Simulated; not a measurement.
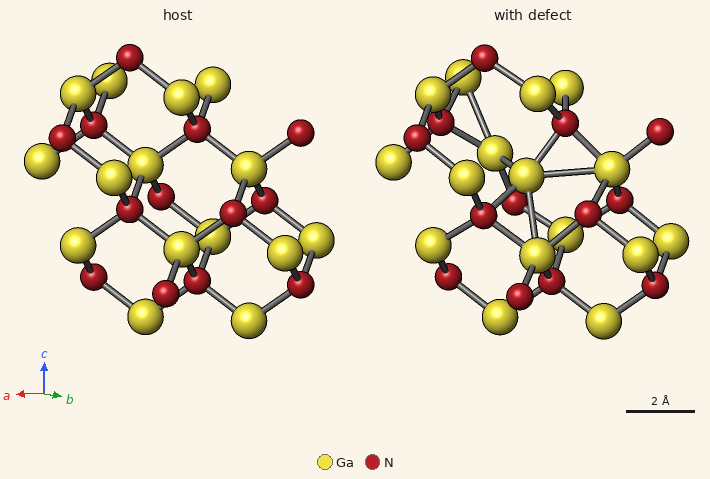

Left: perfect GaN. Right: the same region with one point defect, after relaxing the atoms in a supercell of 64 sites. A ball-and-stick model of the atoms within 4.6 Å of one point, in a slice 5.0 Å thick across the line of sight, seen from a free direction.

Method: DFT, PBEsol, PAW, plane waves. Settings: plane-wave cutoff 420 eV; k-point mesh 1 × 1 × 1; mesh shifted by (0.25, 0.25, 0.25); collinear spin. Fermi-Dirac smearing of 0.01 eV. The axes drawn are those of the host's conventional cell.

Q: What kind of defect was made?

A: An extra gallium atom is put between the host's atoms (an interstitial).

The charge state of the cell is 0.

Q: How does the lattice respond?

A: The Ga atom starts with 4 Ga at 1.95 Å, 6 N at 2.25 Å around its place and ends with 2 N at 1.90 to 1.92 Å, 1 Ga at 2.18 Å. Of the host's atoms, a gallium atom moves furthest from its site, by 1.06 Å. The Ga atom itself moves 1.25 Å from where it was put. The cell's net moment is 1.00 μB.

The PBEsol relaxation behind this (65 atoms in its input) needed 32 s of wall time on one NVIDIA GB300 GPU, with 8 threads of Arm Neoverse V2. The machine was shared with other jobs. The program was a development build.
